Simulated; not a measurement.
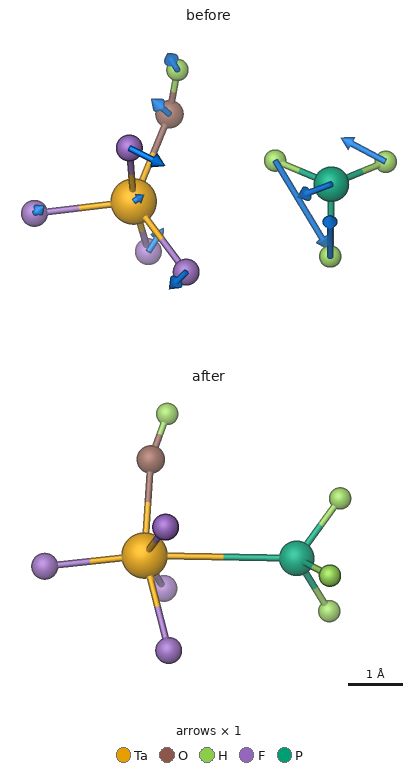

The structure of TaPH₄OF₄ before (top) and after (bottom) a relaxation, at one scale. The blue arrows give the displacements, at their true length.

Style: ball-and-stick. Shown face on.

The run was meant to prepare an end point of a later path (reaction) calculation, from a guessed geometry; whether the relaxed structure still is that end point isn't judged here.

The calculation used RKS PBE0/def2-SVP.

Input file:
```yaml
crystal:
  periodic: [false, false, false]
  atoms:
    - { symbol: Ta, position_ang: [-0.003947, 0.232427, 0.035414] }
    - { symbol: O, position_ang: [1.953725, 0.311146, 0.11288] }
    - { symbol: H, position_ang: [2.420631, 0.551352, 0.926129] }
    - { symbol: F, position_ang: [-0.027162, 0.787527, 1.844465] }
    - { symbol: F, position_ang: [0.143261, -0.468428, -1.705682] }
    - { symbol: F, position_ang: [-0.82946, 1.792057, -0.536027] }
    - { symbol: F, position_ang: [-1.127019, -1.185517, 0.501482] }
    - { symbol: P, position_ang: [1.319091, -2.911102, 1.536641] }
    - { symbol: H, position_ang: [0.486439, -3.490287, 0.532206] }
    - { symbol: H, position_ang: [2.468276, -3.667555, 1.145759] }
    - { symbol: H, position_ang: [1.706465, -1.80832, 0.717532] }
basis:
  gaussian: { orbitals: def2-SVP }
hamiltonian:
  xc: pbe0
relax:
  f_tol: 0.03
  max_steps: 50
```

Launched with:
```bash
dft run input.yaml --threads 4 --pin off --max-ram 5120MiB --backend cpu --events-out ev --progress --plain --runs-dir out
```

> Summarise the run.

The atom that moves furthest after the best rigid fit is H11 (2.00 Å). Largest moves by element: H 2.00 Å, P 0.87 Å, F 0.78 Å, O 0.56 Å, Ta 0.24 Å. Some distances before and after: Ta1–H11 2.749 → 3.675 Å, Ta1–P8 3.726 → 2.825 Å, Ta1–O2 1.961 → 1.878 Å, Ta1–F7 1.868 → 1.901 Å. New bonds form, among them: Ta1–P8 (3.73 → 2.83 Å). Among the angles between lasting bonds that change: Ta1–O2–H3 121.6° → 164.7°, O2–Ta1–F7 128.4° → 162.8°, F6–Ta1–F7 116.6° → 97.0°. The energy falls by 15.2 kcal/mol in 35 accepted moves (38 points after the start). The largest force component goes from 1.7 to 0.018 eV/Å. The line search rejected the trial steps at points 19, 33, 37 of the run, counted from 0. The forces were under the threshold at step 36 (counted from 0), but the run went on from there.

Limits of the set-up: the start holds two separate molecules, 2.2 Å apart at their closest, whose relative position is a soft coordinate and is computed without a dispersion correction.

Time and hardware: the PBE0/def2-SVP relaxation behind this (11 atoms in its input) took 3.2 min of wall time on 4 threads of Intel Xeon Platinum 8259CL (Skylake/Cascade Lake), with a peak memory of 0.44 GiB. The host was shared with other jobs. The program was a development build.
